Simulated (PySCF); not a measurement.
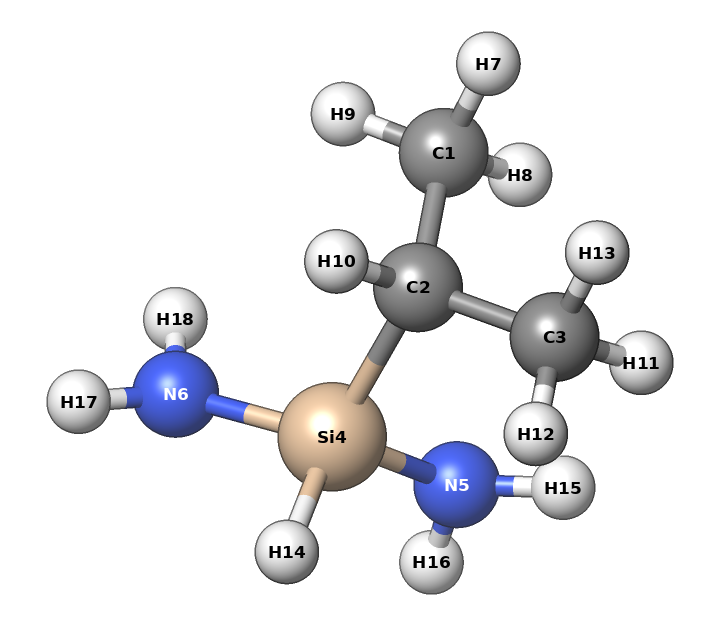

The computed structure is the end point of a PBE0-D3(BJ)/def2-SVP optimisation. No frequency run is at hand to confirm it as a minimum. Properties computed with B3LYP/pcJ-1 indirect spin-spin coupling, non-relativistic, gas phase (PySCF 2.14.0). Isotopes: 13C, 1H, 15N, 29Si.

Give the spin–spin coupling constants of these pairs, with the number of bonds between them: Si4/H14, Si4/N6, N5/H15, N6/H18, C1/Si4, N5/N6, N6/H14, Si4/H11, Si4/H8, Si4/H7, Si4/H13, N5/H17, N5/H10, N6/H15.

```tsv
pair	bonds apart	J (Hz)
Si4, H14	1	−215.8
Si4, N6	1	20.1
N5, H15	1	−77.9
N6, H18	1	−80.3
C1, Si4	2	2.3
N5, N6	2	4.9
N6, H14	2	−13.8
Si4, H11	3	−3.0
Si4, H8	3	−4.0
Si4, H7	3	−15.4
Si4, H13	3	−19.6
N5, H17	3	−4.4
N5, H10	3	−2.0
N6, H15	3	−4.9
```

The B3LYP/pcJ-1 indirect spin-spin coupling run behind this (18 atoms in its input) took 94 s of wall time on one thread (processor not recorded).
